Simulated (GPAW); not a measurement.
C2H2P (charge −1): property calculation

System: C2H2P, charge −1, SMILES C#C[PH-].
Method: PBE/plane waves, RKS, scalar-relativistic datasets (GPAW 26.7.0).

The geometry comes from this level: GFN2-xTB.

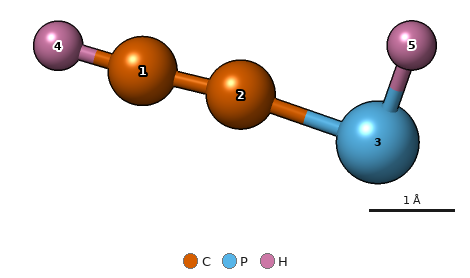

Fig. 1: The structure (ball-and-stick view, seen at a tilt; atoms are numbered from 1 in the order of the input). Bond lengths as drawn: C–C 1.21 Å, C–H 1.05 Å, C–P 1.73 Å and H–P 1.38 Å.

**Input file (gs.py)**
```python
from ase.io import read
from gpaw import GPAW, PW

system = read("gs.xyz")
system.center(vacuum=5.5)

gpaw_calc = GPAW(mode=PW(450), charge=-1, xc="PBE", maxiter=100, txt="-")
system.calc = gpaw_calc

energy = system.get_potential_energy()
print(f"Energy                  {energy:.5f} eV")
forces = system.get_forces()
print("Forces (eV/Ang)")
for symbol, f in zip(system.symbols, forces):
    print(f'{symbol:2} {f[0]:9.4f} {f[1]:9.4f} {f[2]:9.4f}')
homo, lumo = gpaw_calc.get_homo_lumo()
print(f"HOMO = {homo:.3f} eV")
print(f"LUMO                    {lumo:.3f} eV")
print(f"Gap = {lumo - homo:.3f} eV")
```

**File gs.xyz**
```
5

C     -1.110730    -0.608500    -0.001080
C      0.025550    -0.199150     0.075260
P      1.691230     0.230500     0.271370
H     -2.112640    -0.917420    -0.100660
H      1.506590     1.494580    -0.244890
```

Command:
```bash
python3 gs.py
```

**Output**
```
__  _  _
 | _ |_)|_||  |
 |__||  | ||/\| - 26.7.0

units:  Angstrom and eV
cores:  1
OpenMP: False

Versions:
  Python: 3.12.14
  ASE:    3.29.0
  Numpy:  2.5.5
  Scipy:  1.18.1
  Libxc:  7.0.0

Input parameters:
  mode=PW(ecut=450.00000000000006),
  charge=-1,
  maxiter=100,
  xc=XC(name='PBE')

Diagonalizing LCAO Hamiltonian
Converting LCAO to pw mode
         .-----------------------------------.
        /|                                   |
       / |                                   |
      /  |                                   |
     /   |                                   |
    /    |                                   |
   /     |                                   |
  /      |                                   |
 *       |                                   |
 |       |                                   |
 |       |                                   |
 |       |             C    P                |
 |       |        H C                        |
 |       |                                   |
 |       .-----------------------------------.
 |      /                                   /
 |     /                                   /
 |    /                                   /
 |   /                                   /
 |  /                                   /
 | /                                   /
 |/                                   /
 *-----------------------------------*

Atoms  # Å, Bohr magnetons
|   | symbol |        x |        y |        z |    initial magnetic moments |
|---|--------|----------|----------|----------|-----------------------------|
| 0 |      C | 6.501910 | 5.808920 | 5.743810 | ( 0.0000,  0.0000,  0.0000) |
| 1 |      C | 7.638190 | 6.218270 | 5.820150 | ( 0.0000,  0.0000,  0.0000) |
| 2 |      P | 9.303870 | 6.647920 | 6.016260 | ( 0.0000,  0.0000,  0.0000) |
| 3 |      H | 5.500000 | 5.500000 | 5.644230 | ( 0.0000,  0.0000,  0.0000) |
| 4 |      H | 9.119230 | 7.912000 | 5.500000 | ( 0.0000,  0.0000,  0.0000) |

Unit cell  # Å
| periodic |         x |         y |         z |   lengths |    angles |
|----------|-----------|-----------|-----------|-----------|-----------|
|       no | 14.803870 |  0.000000 |  0.000000 | 14.803870 | 90.000000 |
|       no |  0.000000 | 13.412000 |  0.000000 | 13.412000 | 90.000000 |
|       no |  0.000000 |  0.000000 | 11.516260 | 11.516260 | 90.000000 |

Number of symmetries: 1
Symmetry operations  # r_c * U_cc + t_c -> r_c
|   | kind |            matrix            |
|---|------|------------------------------|
| 0 |  E   |  1, 0, 0,  0, 1, 0,  0, 0, 1 |

BZ-sampling:
  Number of BZ points: 1
  Number of IBZ points: 1

  Monkhorst-Pack size: [1, 1, 1]
  Monkhorst-Pack shift: [0, 0, 0]

K-points  # in reciprocal-cell coordinates
|   |                                coordinates |     weight |
|---|--------------------------------------------|------------|
| 0 | (  0.00000000,   0.00000000,   0.00000000) | 1.00000000 |

Plane wave coefficients: 24768
Cutoff: 450.00000000000006 eV

Spin-components: 1 (collinear spins)
Bands:           14
Projectors:      21
Spin-degeneracy: 2
Datatype:        float64

  Storage: CPU
  Wave functions: 5_548_032 bytes (5_548_032 per core)
  Projectors: 10_699_776 bytes (10_699_776 per core)

Parallelization:
  kpt:    1
  domain: 1
  band:   1

Density:
  Valence electrons: 15.0
  Components: 1
  Grid points: [75 70 60]
  Charge: -1.0  # |e|

Potential:
  Grid points: [75 70 60]

species:
  C:
    name:    Carbon
    Z:       6.0
    valence: 4
    core:    2
    charge:  0.0  # [|e|]
    file:    C.PBE.gz
    compensation charges:
      type: gauss
      rc: 0.20  # [Å]
      lmax: 2
    cutoffs:
      filter: 1.14  # [Å]
      core: 1.14  # [Å]
    projectors
    | kind |    occ | energy [eV] | rcut [Å] |
    |------|--------|-------------|----------|
    |   2s |  2.000 |     -13.751 |    0.635 |
    |   2p |  2.000 |      -5.284 |    0.635 |
    |    s |        |      13.461 |    0.635 |
    |    p |        |      21.927 |    0.635 |
    |    d |        |       0.000 |    0.635 |

    Using partial waves for C as LCAO basis

  P:
    name:    Phosphorus
    Z:       15.0
    valence: 5
    core:    10
    charge:  0.0  # [|e|]
    file:    P.PBE.gz
    compensation charges:
      type: gauss
      rc: 0.30  # [Å]
      lmax: 2
    cutoffs:
      filter: 1.69  # [Å]
      core: 1.81  # [Å]
    projectors
    | kind |    occ | energy [eV] | rcut [Å] |
    |------|--------|-------------|----------|
    |   3s |  2.000 |     -13.968 |    0.953 |
    |   3p |  3.000 |      -5.506 |    0.953 |
    |    s |        |      13.244 |    0.953 |
    |    p |        |      21.705 |    0.953 |
    |    d |        |       0.000 |    0.953 |

    Using partial waves for P as LCAO basis

  H:
    name:    Hydrogen
    Z:       1.0
    valence: 1
    core:    0
    charge:  0.0  # [|e|]
    file:    H.PBE.gz
    compensation charges:
      type: gauss
      rc: 0.15  # [Å]
      lmax: 2
    cutoffs:
      filter: 0.85  # [Å]
      core: 0.53  # [Å]
    projectors
    | kind |    occ | energy [eV] | rcut [Å] |
    |------|--------|-------------|----------|
    |   1s |  1.000 |      -6.494 |    0.476 |
    |    s |        |      20.717 |    0.476 |
    |    p |        |       0.000 |    0.476 |

    Using partial waves for H as LCAO basis

Reference energy: -11383.150214  # eV

eigensolver:
  PPCG
  Converge bands: occupied
  niter=2

density mixing:
  MSR1-Mixer
  Pratt-step length: 0.05
  Maximum mixing coefficient: 0.75
  Old densities: 10
  SVD Regularization: 0.005
  Good broyden scale: 1.0
  Trust region scale: 1.0
  Backstep threshold: 4.0
  History deletion threshold: 6.0
  Fourier metric: weight=20.0, sigma=0.015

occupation numbers:
  # Zero width

poisson solver:
  ecut: 3600.0000000000005  # eV
  # using Gaussian-shaped compensation charge: e^(-alpha r^2)
  alpha: 0.09723553927221934   # bohr^-2
xc functional:
  name: PBE with 2 nearest neighbor stencil

Initialization done in: 5.159 s

convergence criteria:
- Maximum [total energy] change in last 3 cyles: 0.0005 eV / valence electron
- Maximum integral of absolute [dens]ity change: 0.0001 electrons / valence electron
- Maximum integral of absolute [eigenst]ate change: 4e-08 eV^2 / valence electron
maximum number of iterations: 100

SCF iterations
|iter     |     time |      energy | eigst |  dens |
|---------|----------|-------------|-------|-------|
|iter:   1| 00:00:06 |  -29.456809 | +0.40 |       |
|iter:   2| 00:00:08 |  -29.328068 | -1.31 | -0.75 |
|iter:   3| 00:00:10 |  -28.470908 | -0.83 | -0.77 |
|iter:   4| 00:00:13 |  -28.462463 | -0.98 | -1.31 |
|iter:   5| 00:00:15 |  -28.418638 | -1.64 | -1.49 |
|iter:   6| 00:00:18 |  -28.426399 | -2.37 | -1.86 |
|iter:   7| 00:00:21 |  -28.423991 | -3.01 | -2.16 |
|iter:   8| 00:00:23 |  -28.423981c| -3.71 | -2.55 |
|iter:   9| 00:00:26 |  -28.423990c| -5.20 | -3.08 |
|iter:  10| 00:00:28 |  -28.423990c| -5.56 | -3.53 |
|iter:  11| 00:00:31 |  -28.423989c| -6.19 | -3.80 |
|iter:  12| 00:00:34 |  -28.423989c| -6.91 | -4.36c|
|iter:  13| 00:00:37 |  -28.423989c| -7.35 | -4.51c|
|iter:  14| 00:00:39 |  -28.423989c| -7.91c| -4.97c|

Converged in 14 steps
SCF loop duration: 33.702 s (2.407 s/step)
Energy contributions relative to reference atoms: (reference = -11383.150214)

Energy contributions:
  Kinetic:          35.495054
  Coulomb:         -32.772012
  Zero:             -0.008784
  External:          0.000000
  Xc:              -31.138247
  Entropy:           0.000000
  Spinorbit:         0.000000
  ----------------------------
  Free energy:     -28.423989
  Extrapolated:    -28.423989

dipole moment: (-8.645679, -6.416074, -5.964265)  # |e|*Ang

Fermi level: 1.683
Eigenvalues  # (at kpt = [0.000, 0.000, 0.000])
| band index |      eig [eV] | occ [0-2] |
|------------|---------------|-----------|
|          0 |       -13.028 |     2.000 |
|          1 |        -9.876 |     2.000 |
|          2 |        -7.516 |     2.000 |
|          3 |        -4.249 |     2.000 |
|          4 |        -2.257 |     2.000 |
|          5 |        -1.937 |     2.000 |
|          6 |        -0.664 |     2.000 |
|          7 |         1.395 |     2.000 |
|          8 |         1.971 |     0.000 |
|          9 |         2.700 |     0.000 |
|         10 |         2.734 |     0.000 |
|         11 |         2.853 |     0.000 |
|         12 |         2.861 |     0.000 |
|         13 |         3.111 |     0.000 |

Gap: 0.576 eV
Transition (v -> c):
  (s=0, k=0, n=7, [0.00, 0.00, 0.00]) -> (s=0, k=0, n=8, [0.00, 0.00, 0.00])
No difference between direct/indirect transitions
vacuum-level: 1.956  # V
Energy                  -28.42399 eV

Forces  # eV/Ang
|        x |        y |        z |
|----------|----------|----------|
| -1.81377 | -0.61766 | -0.15013 |  # C    0
|  1.72788 |  0.53837 |  0.17533 |  # C    1
|  0.80309 | -1.00634 |  0.54762 |  # P    2
| -0.65029 | -0.23747 | -0.05260 |  # H    3
| -0.04146 |  1.31567 | -0.51067 |  # H    4

Force computation time: 1.788  # s
Forces (eV/Ang)
C    -1.8138   -0.6177   -0.1501
C     1.7279    0.5384    0.1753
P     0.8031   -1.0063    0.5476
H    -0.6503   -0.2375   -0.0526
H    -0.0415    1.3157   -0.5107
HOMO = 1.395 eV
LUMO                    1.971 eV
Gap = 0.576 eV
```

**Results in brief**

```csv
quantity,value
outcome,converged
energy relative to the program's reference atoms,−28.4240 eV
largest force,1.922 eV/Å
hardware,"1 thread of Intel Xeon @ 2.70GHz, 189 GiB of memory available, shared host"
wall time,44 s
peak memory,0.67 GiB
```
